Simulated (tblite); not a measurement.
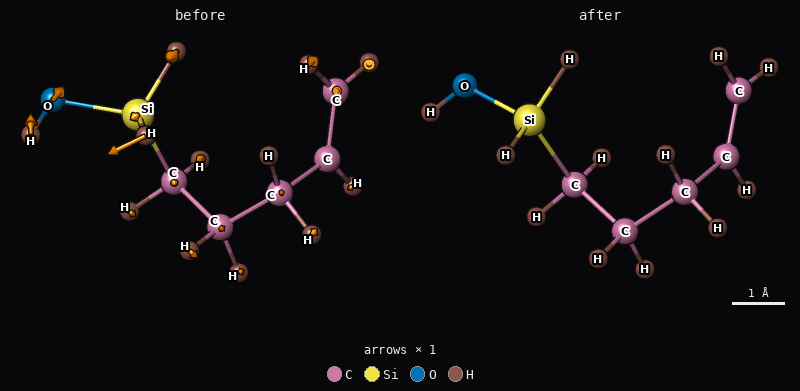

The structure of C5H12OSi before (left) and after (right) a relaxation, at one scale. The orange arrows give the displacements, at their true length.

A ball-and-stick model, seen at a tilt.

Computed with GFN2-xTB geometry optimisation, gas phase (tblite). 

What changed between the two?

Answer. An H atom moves most after the best rigid fit: 0.87 Å. Largest moves by element: H 0.87 Å, O 0.51 Å, Si 0.25 Å, C 0.23 Å. Among the contacts that change: O–Si 1.718 → 1.629 Å, C–Si 1.851 → 1.905 Å, C–C 1.481 → 1.531 Å, C–H 1.137 → 1.095 Å. Among the angles between lasting bonds that change: Si–O–H 113.6° → 122.0°, C–Si–H 105.9° → 114.3°, O–Si–H 108.5° → 100.2°. Among other motions, groups turn about O–Si by about 40°, C–Si by about 25°. The energy falls by 13.4 kcal/mol in 123 geometry steps. The run took 0.97 s on 1 thread of Intel(R) Xeon(R) 6975P-C, with other jobs on the host.
